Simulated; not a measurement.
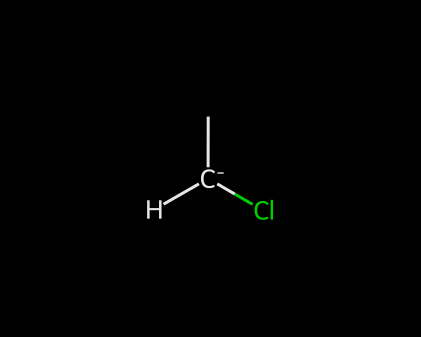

(Drawn from a calculation with the program.)

Charge −1, singlet.

Q: Give its SMILES.

A: C[CH-]Cl

Q: Give the formula, hydrogens included.

A: C2H4Cl, charge -1.

Q: An optimisation with PBE0-D4/def2-TZVPD gave a structure of which point group?

A: C1.

Run time: a run of the PBE0-D4/def2-TZVPD relaxation behind this (7 atoms in its input) needed 18 s (wall time) on 2 threads of Arm Neoverse V2. The host was shared, and the program was a development build.
